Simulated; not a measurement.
# NiPt2: a closer look at a trial structure

This session takes a relaxed cell of NiPt2 and sets out to compute bands, density of states and charges, tighten the relaxation and test it by its phonons.

Program: an electronic-structure code. Level of theory: DFT PBE, scalar-relativistic, plane waves, PAW. These are calculated values, not measurements.

1 further run of the same task is left out (set aside as unsound or not needed).

**1. The structure to begin with**

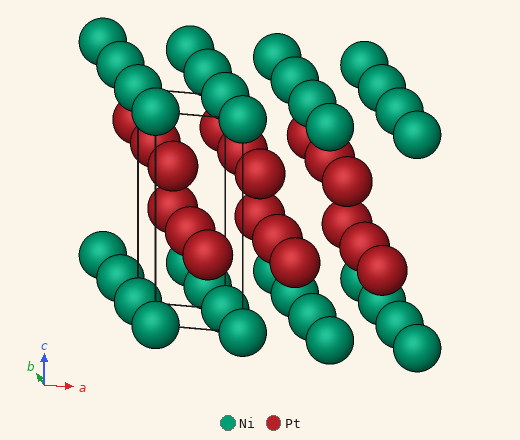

Start, viewed slightly off an axis; nickel teal, platinum red. 3×3×1 cells are drawn. Atoms on the faces are drawn again on the opposite ones.

Structure file:

```xyz
3
Lattice="2.7478 0.0000 0.0000 -1.3739 2.3797 0.0000 0.0000 0.0000 6.5764" Properties=species:S:1:pos:R:3 pbc="T T T"
Ni    0.0000    0.0000    0.0000
Pt    1.3739    0.7932    2.0788
Pt    0.0000    1.5865    4.4976
```

It is the end of an earlier relaxation with the same method, from a generated guess; it is a trial structure. At a tolerance of 0.05 Å it has space group P-3m1 (No. 164); it has 14.33 Å³/atom, an uncorrected energy of -0.05 eV/atom over the elements.

**2. Electronic structure at the relaxed geometry**

input.yaml reads:

```yaml
crystal:
  lattice:
    - [2.7478487116, -2.89e-08, 0.0]
    - [-1.3739243308, 2.3797068044, 0.0]
    - [0.0, 0.0, 6.5764305]
  atoms:
    - { symbol: Ni, position: [0.0, 0.0, 0.0], spin: 1.0 }
    - { symbol: Pt, position: [0.6666666667, 0.3333333333, 0.316104], spin: 0.33 }
    - { symbol: Pt, position: [0.3333333333, 0.6666666667, 0.683896], spin: 0.33 }
basis:
  ecutwfc: 420
kpoints:
  mp_grid: { grid: [18, 18, 8] }
  band_path:
    path:
      - [[0.0, 0.0, 0.0], [0.5, 0.0, 0.0], [0.33333333, 0.33333333, 0.0], [0.0, 0.0, 0.0], [0.0, 0.0, 0.5], [0.5, 0.0, 0.5], [0.33333333, 0.33333333, 0.5], [0.0, 0.0, 0.5]]
      - [[0.5, 0.0, 0.5], [0.5, 0.0, 0.0]]
      - [[0.33333333, 0.33333333, 0.5], [0.33333333, 0.33333333, 0.0]]
    npoints: 14
hamiltonian:
  xc: pbe
scf:
  occupations: { method: gaussian, width: 0.1 }
  n_extra_bands: 7
output:
  forces: true
  stress: true
  eigenvalues: true
  populations: true
  dos: { projected: true, de: 0.02, nscf_kmesh: { grid: [22, 22, 10] } }
  bader: true
  write_density: true
  write_potential: true
  elf: true
  volumetric_format: npy
magnetization:
  spin_polarized: true
checkpoint:
  read: start.run
  write: ck
  compress: false
  write_wavefunctions: false
  write_every: 100000
```

Started as:

```bash
> dft run input.yaml --threads 1 --pin off --max-ram 3072MiB --backend cpu --events-out ev --progress --plain --runs-dir out
```

What it wrote:

```text
Warning: checkpoint.read: spin seed differs: saved f9d367da29be…, current 2b774ab3cb38…; the loaded state replaces the seed-built initial guess (but the starting_ns of a DFT+U solve that opens without the state's occupation matrices), so the run may converge into the producing seed's basin, or, where the symmetry group that follows from this deck's starting moments and starting_ns does not hold the saved magnetisation, lose that magnetisation at its first build. Where atoms have moved since the state was saved, this difference can also decide whether moments are moved with them. A self-consistent run of this deck without the state starts from its starting moments and, under a DFT+U term, its starting_ns
Warning: RAYON_NUM_THREADS=1 ignored (pool sized by the plan → 1); use --threads N
scf.n_extra_bands = 7 over 27 filled bands (N_el = 54.0): the run solves 34 bands
Engine: dft, aarch64-unknown-linux-gnu
Pseudopotentials: kind: paw
Pseudopotential: Ni, paw, valence charge 18, recommended cutoff 420 eV (normal), Ni.paw
Pseudopotential: Pt, paw, valence charge 18, recommended cutoff 420 eV (normal), Pt.paw
Functional definition: PBE
  parameter kappa = 0.804
  parameter beta = 0.06672455060314922
  exchange = pbe_x(kappa = kappa, mu = beta*pi^2/3)
  correlation = pbe_c(beta = beta)
Crystal: 3 atoms, lattice volume = 43.004 Å³
Basis set: ecut = 420 eV, 843 PW (Γ), exchange–correlation on 40×40×90 points (8 copies of the dense FFT grid, shifted against one another)
Bands: 34, of which v1, the nominal top of the filled ones, is band 27 counted from 1 (26 counted from 0)
Symmetry: 12 space group operations
Space group: P-3m1 (ITA 164), of the structure as read, at distance tolerance 3.5e-5 Å
Magnetic group: BNS 164.85 (UNI 1315), of the structure as read, at distance tolerance 3.5e-5 Å
k-points: 266 of 2592
Non-local potential: Ni, projectors of the file, l = 0: 3, l = 1: 2, l = 2: 3, l = 3: 1
Non-local potential: Pt, projectors of the file, l = 0: 3, l = 1: 2, l = 2: 2, l = 3: 1
PAW form: soft (Blöchl's): semilocal exchange-correlation on the pseudo side does not see the compensation charge
PAW one-centre angular grid: Ni, 590 points (default); XC on 64 Gauss nodes
PAW one-centre angular grid: Pt, 590 points (default); XC on 64 Gauss nodes
Initial density: read from a saved state, or passed on in memory by an earlier SCF of this step, an earlier step, the calling program or the single point that the run made first
Starting moments: Σ|m| = 1.66 μB on 3 of 3 sites; this step starts from the density that it was given
Initial wavefunctions: pseudopotential atomic-orbital guess
Functional: x = pbe(κ = 0.804, μ = 0.2195149727645171), c = pbe(β = 0.06672455060314922)
iter 1 solved again at ethr=2.67e-8 eV; its pass at ethr=3.10e-3 eV (dr2=1.44e-5 eV) is discarded
SCF iter   1: F=—  HF=-30885.909118 eV  |F-HF|=—  |Δ(HF+E_count)|=         —  Δρ=1.24e-6 (↑5.23e-7 ↓1.24e-6)  dr2=8.45e-10  dr2_m=8.31e-11  M=1.463 μB ∫|m|=1.572 μB  β_m=0.30  ethr=2.67e-8  ⟨swp⟩=3.0  Hψ=115126  notcnv=0
eigensolver tolerance schedule: the retry pair's looser diagonalisation over-reported the residual by 17061.12 of it (diagonalisation noise at 0.17 of the residual, at the tolerance the schedule requests for it); recorded, not acted on — ethr = c·dr2/N_el stays at c = 1.0e-1
preconditioner: auto → Kerker (q_TF=auto, 2.834 Å⁻¹)  [metal: Δε(μ)=0.001 eV  Ē_g=9.768 eV  σ=0.100 eV  W_gap=0.01  n_scr=22 (ndim 8)  ℏωp=31.0 eV  f_vac=0.000  D(μ)=4.61/eV (n_scr^D=50)]
spin=Collinear: Kerker preconditioning applied to the charge; magnetization (m = ρ↑ − ρ↓) channel mixes plain (no charge-response kernel on spin).
SCF iter   2: F=-30885.909118 eV  HF=-30885.909118 eV  |F-HF|=6.20e-9  |Δ(HF+E_count)|=  4.44e-10  Δρ=3.10e-6 (↑7.57e-7 ↓3.10e-6)  dr2=6.37e-9  dr2_m=5.92e-10  M=1.463 μB ∫|m|=1.572 μB  ethr=1.57e-12  ⟨swp⟩=9.0  Hψ=109362  notcnv=0
SCF 1 converged in 2 iterations: F = -30885.909118 eV  dr2 = 6.37e-9
NSCF: frozen V_eff on 129 k-points
NSCF: frozen V_eff on 472 k-points
SCF converged after 2 iterations
Magnetization: 1.4628 μB (27.7314 up, 26.2686 down)
Absolute magnetization: 1.5724 μB (∫|ρ↑−ρ↓|, with the PAW one-centre terms)
Spin contamination: 0.0228 ħ² per cell (⟨S²⟩ above its minimum at these occupations)
Per-site moments (μB) at R_I (Å): [(0.9071377417702022, 1.0787052387047464), (0.2967388238938233, 1.0787052387047464), (0.2967388238938234, 1.0787052387047464)]
Free energy (F): -30885.909118 eV
Harris-Foulkes:  -30885.909118 eV  (|F-HF|=6.20e-9)
Internal energy: -30885.886079 eV  (E = F + TS)
E sigma→0 (E₀):  -30885.897598 eV
Entropy (-TS):   -0.023039 eV (-7.680 meV/atom)
Fermi energy:    20.781421 eV
--- Per-component energies (eV) ---
  E_band       = -582.996380
  E_kinetic    = 1555.470984
  E_local      = -6764.413762  (includes V_loc(G=0)·N_el)
  E_nonlocal   = 1037.792923
  E_hartree    = 2704.150862
  E_xc         = -607.678053
  E_vxc        = -714.097651  (∫ρ·V_xc dr)
  E_paw        = -20539.792311  (= ΣΔE_a)
  E_vpaw       = -1106.056179  (= ΣTr[D̂ρ^β])
  E_aug_tail   = 0.000897  (compensation charges beyond the density's cutoff)
  E_ewald      = -8271.417618
  E_smearing   = -0.023039  (= −TS)
  E_closure    = -0.000000  (closes the sum)
  Σ components = -30885.909118   (vs F -30885.909118, Δ=0.00e0)
--- Forces (eV/Å), atoms counted from 1 ---
  atom   1  Ni     0.00000000    -0.00000000     0.00000000
  atom   2  Pt    -0.00000000    -0.00000000     0.00165403
  atom   3  Pt    -0.00000000     0.00000000    -0.00165403
  max |Σ_I F_I| component: 4.63e-18 eV/Å
--- Stress (GPa, compression-positive) ---
        0.012152       0.000000      -0.000000
       -0.000000       0.012152      -0.000000
       -0.000000      -0.000000      -0.018988
  P = ⅓ Tr σ = 0.0018 GPa (0.018 kbar)
--- Band table (eV; the first three rows and the last of 532) ---
  k-point 0 ↑: bands = ["-82.8559", "-77.7579", "-77.7491", "-43.3851", "-43.1426", "-43.1426", "-32.0222", "-31.8640", "-31.8328", "-31.8328", "-31.8145", "-31.8145", "11.1140", "13.1705", "14.9062", "17.1081", "17.1081", "17.1849", "17.1849", "17.2957", "18.0286", "18.2080", "18.2080", "18.5715", "19.3457", "19.3457", "19.8172", "19.8172", "19.8861", "19.8861", "30.6867", "31.3952", "36.1501", "36.4426"]
  k-point 1 ↑: bands = ["-82.8559", "-77.7579", "-77.7491", "-43.3851", "-43.1426", "-43.1426", "-32.0219", "-31.8644", "-31.8328", "-31.8328", "-31.8145", "-31.8145", "11.1737", "13.0989", "14.8536", "16.9745", "17.0990", "17.0990", "17.2025", "17.2025", "18.2183", "18.2183", "18.2883", "18.8297", "19.3342", "19.3342", "19.6106", "19.6106", "20.0888", "20.0888", "29.4876", "32.5678", "36.0894", "36.5056"]
  k-point 2 ↑: bands = ["-82.8559", "-77.7579", "-77.7491", "-43.3851", "-43.1426", "-43.1426", "-32.0211", "-31.8651", "-31.8328", "-31.8328", "-31.8146", "-31.8146", "11.3449", "12.8891", "14.7312", "16.6474", "17.0818", "17.0818", "17.2426", "17.2426", "18.2414", "18.2414", "18.3481", "19.3032", "19.3032", "19.4084", "19.4084", "19.6180", "20.2842", "20.2842", "28.1052", "33.8682", "35.9598", "36.6809"]
  k-point 265 ↓: bands = ["-81.7360", "-77.5489", "-77.5489", "-42.2434", "-42.1195", "-42.1195", "-31.9189", "-31.9059", "-31.9059", "-31.8812", "-31.6402", "-31.6402", "15.9501", "16.0312", "16.0312", "16.2431", "16.6963", "16.6963", "16.8432", "18.1062", "18.1062", "18.5747", "19.8822", "19.8822", "20.7086", "20.9900", "20.9900", "25.3696", "25.3696", "26.4576", "26.4576", "27.1636", "27.4797", "33.0587"]
--- Löwdin populations: 3 sites ---
  site symbol       q [e]    m [muB]
     0     Ni     17.6023     0.8812
     1     Pt     17.9463     0.3119
     2     Pt     17.9463     0.3119
  spilling = 0.009353 (of n_electrons = 54.000000)
--- Bader charges: 3 sites ---
  site symbol  charge [e]  shift [e]    m [muB]
     0     Ni      0.3607     0.0043     0.8890
     1     Pt     -0.1803     0.0022     0.2869
     2     Pt     -0.1803     0.0022     0.2869
  estimated error of the sums over rays = 1.7e-4 e
```

Run time: 94 s. Hardware: 1 thread of Arm Neoverse V2, shared host; peak memory 0.78 GiB.

start.run is the saved state of the run that this one goes on from.

By site:

| atom | moment in the atom's sphere (μB) | Löwdin electrons | Bader charge (e) | Bader volume (Å³) |
| --- | --- | --- | --- | --- |
| Ni1 | 0.91 | 17.60 | +0.36 | 10.8 |
| Pt2 | 0.30 | 17.95 | -0.18 | 16.1 |
| Pt3 | 0.30 | 17.95 | -0.18 | 16.1 |

The Löwdin counts miss 0.51 of the 54 electrons, which the atomic orbitals do not span, so they are no charges.

bands.tsv at the labelled points (eV, zero at the Fermi level; the bands nearest the Fermi level):

```tsv
point	band 26 up	band 27 up	band 25 dn	band 26 dn	band 27 dn	band 28 up	band 28 dn	band 29 up
Γ	-1.44	-0.96	-0.84	-0.84	-0.68	-0.96	-0.68	-0.90
M	0.18	0.31	0.40	0.42	0.67	1.64	1.94	1.94
K	-0.87	-0.87	-0.22	-0.21	-0.21	3.80	4.00	3.80
Γ	-1.44	-0.96	-0.84	-0.84	-0.68	-0.96	-0.68	-0.90
A	-1.51	-1.51	-1.37	-0.87	-0.87	-0.32	-0.06	-0.32
L	-0.39	0.20	0.03	0.17	0.46	0.27	0.49	1.89
H	-0.44	-0.44	-0.07	0.21	0.21	4.34	4.59	4.34
A	-1.51	-1.51	-1.37	-0.87	-0.87	-0.32	-0.06	-0.32
L	-0.39	0.20	0.03	0.17	0.46	0.27	0.49	1.89
M	0.18	0.31	0.40	0.42	0.67	1.64	1.94	1.94
H	-0.44	-0.44	-0.07	0.21	0.21	4.34	4.59	4.34
K	-0.87	-0.87	-0.22	-0.21	-0.21	3.80	4.00	3.80
```

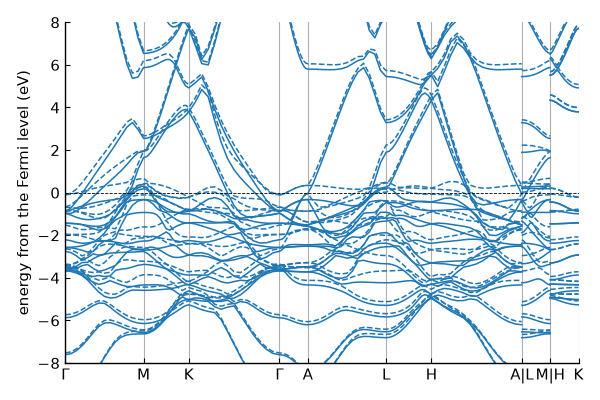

Bands along the path. Spin down is dashed. Deeper bands lie below the window drawn.

States per cell in windows of 1 eV, from dos.tsv and pdos.tsv (zero at the Fermi level):

```
from  to  total  Ni 3d  Pt 6s  Pt 5d
  -8  -7   0.50   0.00   0.32   0.08
  -7  -6   1.90   0.06   0.52   1.17
  -6  -5   3.34   0.17   0.21   2.69
  -5  -4   3.84   0.47   0.16   3.06
  -4  -3   4.31   0.84   0.17   3.12
  -3  -2   5.13   1.84   0.17   2.89
  -2  -1   5.41   2.71   0.09   2.44
  -1   0   5.27   2.66   0.09   2.40
   0   1   2.33   0.89   0.14   1.16
   1   2   0.90   0.11   0.18   0.32
   2   3   0.82   0.06   0.18   0.19
   3   4   0.77   0.04   0.19   0.11
   4   5   0.64   0.03   0.16   0.06
   5   6   0.85   0.03   0.29   0.06
```

Below -8 eV lie 24 or so more states.

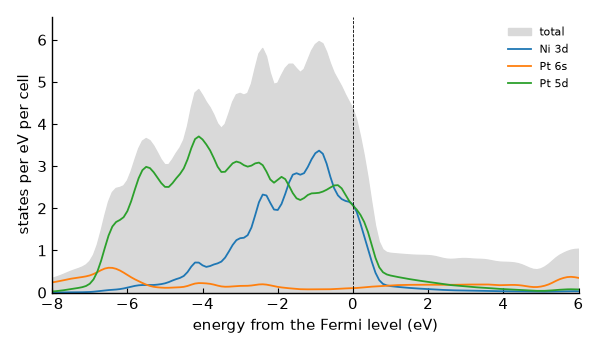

Total and projected density of states, smoothed over about 0.40 eV.

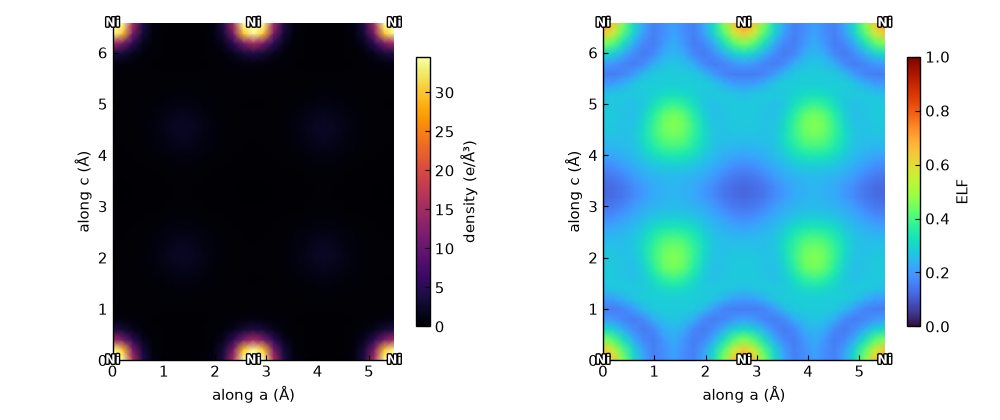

Density (left) and ELF (right) in a lattice plane of the grid's cell (edges 2.75 and 6.58 Å, at 0.000 of the third edge), which holds Ni. Only atoms in the plane are labelled; the density scale stops at 34.57 e/Å³. Both are smooth fields of the valence electrons: close to the nuclei they are not physical.

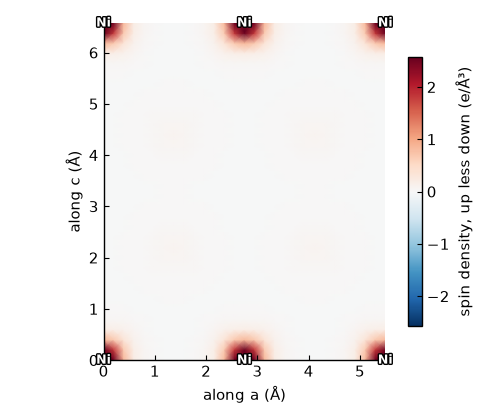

Spin density in a lattice plane of the grid's cell (edges 2.75 and 6.58 Å, at 0.000 of the third edge), which holds Ni.

(Continued in part 2 of 2.)
